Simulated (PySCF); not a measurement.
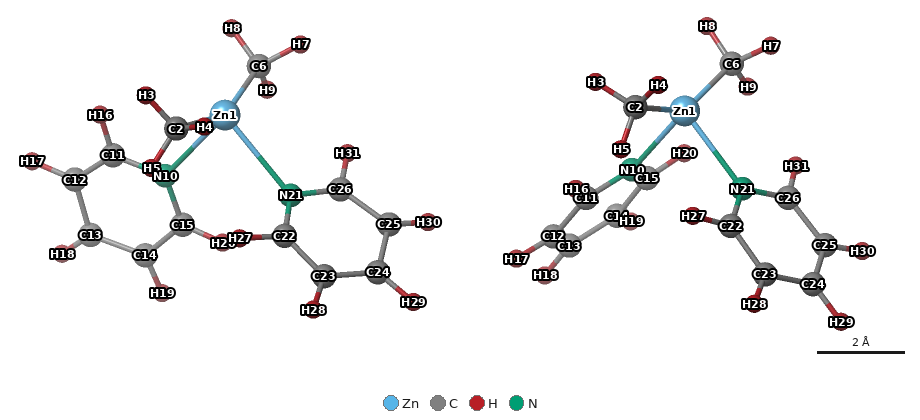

Two geometries of C12H16N2Zn, drawn at one scale. One is the start of a relaxation, the other its converged end. Style: ball-and-stick. Shown at a tilt.

All numbers below come from PySCF, PBE0-D3(BJ)/def2-SVP geometry optimisation, gas phase. 

Q: Which of the two is the end point?

A: The right one is the relaxed one. The start comes from GFN2-xTB. Its atoms were then displaced at random by about 0.03 Å. The energy falls by 1.465 eV in 26 geometry steps. The largest move after the best rigid fit is that of H17, 2.76 Å. Largest moves by element: H 2.76 Å, C 1.61 Å, N 0.26 Å, Zn 0.17 Å. Some distances before and after: Zn1–N10 2.422 → 2.261 Å, Zn1–N21 2.397 → 2.262 Å, C12–C13 1.489 → 1.393 Å, C6–H9 1.027 → 1.108 Å. Among the angles between lasting bonds that change: C2–Zn1–C6 154.1° → 144.2°, H4–C2–H5 112.9° → 105.7°, C6–Zn1–N10 96.6° → 103.8°. Among other motions, torsion angles change about Zn1–N10 by about 75°, Zn1–C2 by about 30°.

The PBE0-D3(BJ)/def2-SVP geometry optimisation behind this (31 atoms in its input) took 14 min (wall time) on 2 threads of Intel Xeon 6975P-C, with a peak memory of 2.9 GiB. The host was shared with other jobs, which can slow a run.
